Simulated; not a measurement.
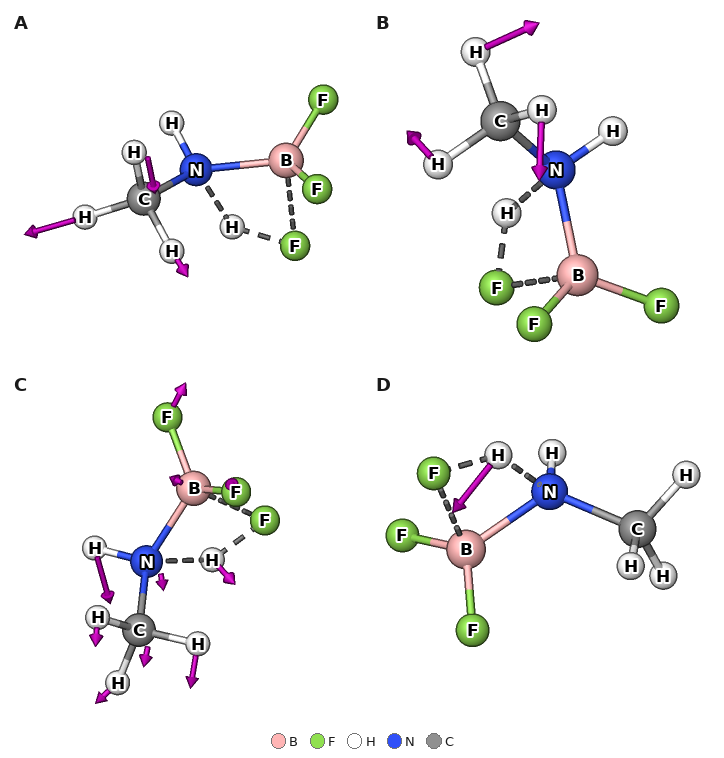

4 normal modes of one molecule or complex, as arrows. Broken sticks mark bonds that form or break. Harmonic vibrations computed with RKS PBE0-D4/def2-TZVP at a stationary point of the same level. It is a saddle point of order 1.

Match the panels to the wavenumbers 163 cm⁻¹, 399 cm⁻¹, 1929 cm⁻¹, 3130 cm⁻¹.

A: 3130 cm⁻¹
B: 163 cm⁻¹
C: 399 cm⁻¹
D: 1929 cm⁻¹

The PBE0-D4/def2-TZVP vibrational analysis behind this (11 atoms in its input) took 81 s of wall time on 8 threads of Arm Neoverse V2. The host was shared, so the time is rough. The program was a development build.
